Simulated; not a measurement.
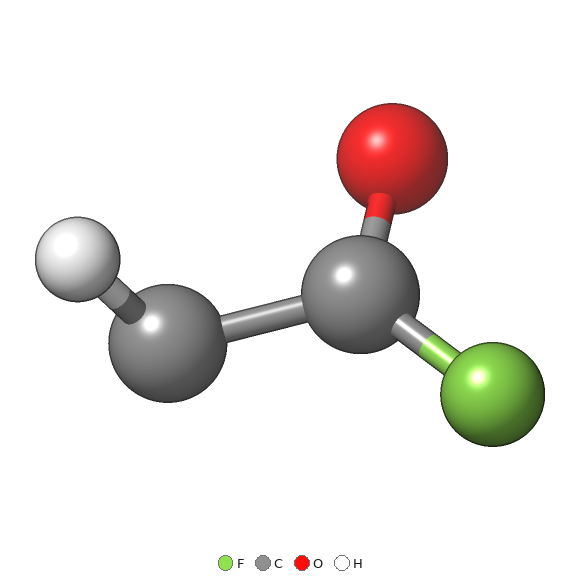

The picture shows the input geometry.

Input file:

```yaml
crystal:
  periodic: [false, false, false]
  atoms:
    - {symbol: F, position_ang: [-0.427730, -0.677786, 1.421714]}
    - {symbol: C, position_ang: [-0.159175, -0.388654, 0.167180]}
    - {symbol: C, position_ang: [-0.179499, 0.892079, -0.387670]}
    - {symbol: O, position_ang: [-0.005279, -1.210173, -0.702146]}
    - {symbol: H, position_ang: [0.821584, 1.310934, -0.540578]}
basis:
  gaussian: {orbitals: "6-31G*"}
hamiltonian: {xc: {name: revPBE}}
md: {timestep: 2 fs, n_steps: 50, ensemble: nvt_langevin, temperature: 1000, initial_velocities: maxwell_boltzmann, friction: 0.01, seed: 506}
```

It was started with:

```sh
dft run in.yaml --threads 2 --pin off --events-out ev --progress --plain --max-ram 4352MiB
```

What the program printed (its end):

```
mean field -6847.59978304 eV, -251.6446505570 hartree, gradient 2.1e-5 eV, S^2 0.000000; 0 other end points of the search recorded, 0 dependent functions left out
the calculation of the forces begins
reference -6847.59980063 eV, -251.6446512033 hartree; 15, 15 occupied and 47, 47 virtual orbitals, 629 factors
629 factors; their error is unknown
mean field -6847.59978304 eV, -251.6446505570 hartree, gradient 1.8e-5 eV, S^2 0.000000; 1 other end points of the search recorded, 0 dependent functions left out
the calculation of the forces begins
reference -6847.59980063 eV, -251.6446512033 hartree; 15, 15 occupied and 47, 47 virtual orbitals, 629 factors
md step    50: t =   100.00 fs  T =  1851.0 K  F+E_penalty+E_count = -6847.59978304 eV  E_kin = 1.196307 eV  (51 SCF iters)
Total energy: -6847.59980063 eV, -251.6446512033 hartree
Atom 0 at    -0.327718    -1.666610     1.305157 Å, force     0.609503     1.256434    -0.613505 eV/Å
Atom 1 at    -0.090786    -0.462787     0.583370 Å, force    -3.057555    -1.575089     4.164252 eV/Å
Atom 2 at    -0.683784     0.799436     1.060889 Å, force     2.109260    -0.422904    -0.495474 eV/Å
Atom 3 at     0.245044    -0.458950    -0.545649 Å, force     1.284338    -0.002587    -3.638658 eV/Å
Atom 4 at     0.365469     1.273573     1.126683 Å, force    -0.945546     0.744147     0.583385 eV/Å
Dipole moment:     0.227668     0.140077     0.189309 e Å
```

The calculation finished and met its thresholds.

Cost: the run behind this (5 atoms in its input) took 31 s of wall time on 2 threads of Arm Neoverse V1. The host was shared, and the program was a development build.
